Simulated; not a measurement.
Single-point calculation, with input and output: N2

- system: N2
- method: PBE/cc-pVTZ, RKS, dispersion D3(BJ)-ATM

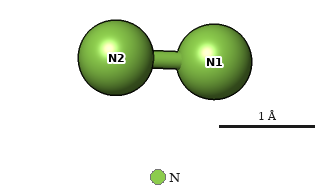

**Figure 1.** The structure (ball-and-stick view, seen at a tilt; atoms are numbered from 1 in the order of the input). Bond lengths as drawn: N–N 1.09 Å.

The input:
```yaml
crystal:
  periodic: [false, false, false]
  atoms:
    - {symbol: N, position_ang: [0.465500, -0.150300, 0.239800]}
    - {symbol: "N", position_ang: [-0.465500, 0.150300, -0.239800]}
basis:
  gaussian: {orbitals: cc-pVTZ}
hamiltonian: {xc: {name: PBE}, dispersion: d3bjatm}
```

Machine: 1 thread of Intel Xeon @ 2.70GHz, 189 GiB of memory available, shared host.

Command:
```bash
dft run molecule.yaml --threads 1 --pin off --max-ram 2610MiB --events-out events.jsonl --progress --plain --runs-dir runs
```

The program's output:
```
Functional definition: PBE
  name "PBE"
  parameter kappa = 0.804
  parameter beta = 0.06672455060314922
  exchange = pbe_x(kappa = kappa, mu = beta*pi^2/3)
  correlation = pbe_c(beta = beta)
350 factors; their error is unknown
mean field evaluation 1: about -2976.5274 eV, gradient 3.0e1 eV
mean field evaluation 2: about -2976.8802 eV, gradient 2.6e1 eV
mean field evaluation 4: about -2978.1964 eV, gradient 1.3e-1 eV
mean field evaluation 8: about -2978.1889 eV, gradient 4.0e-3 eV
mean field -2978.18886464 eV, -109.4464220868 hartree, gradient 8.2e-6 eV, S^2 0.000000; 0 other end points of the search recorded, 0 dependent functions left out
reference -2978.18887538 eV, -109.4464224813 hartree; 7, 7 occupied and 53, 53 virtual orbitals, 350 factors
Total energy: -2978.20066299 eV, -109.4468556681 hartree
```

Key numbers:

```tsv
quantity	value
outcome	converged
total energy	−109.446856 hartree
SCF energy	−109.446422 hartree
dispersion energy	−0.000433 hartree
basis functions	60
SCF solution under orbital rotations	stable
peak memory	0.084 GiB
```

Cost: the run behind this (2 atoms in its input) took 0.49 s of wall time on one thread of Intel Xeon at 2.7 GHz. The machine was shared, and the program was a development build.
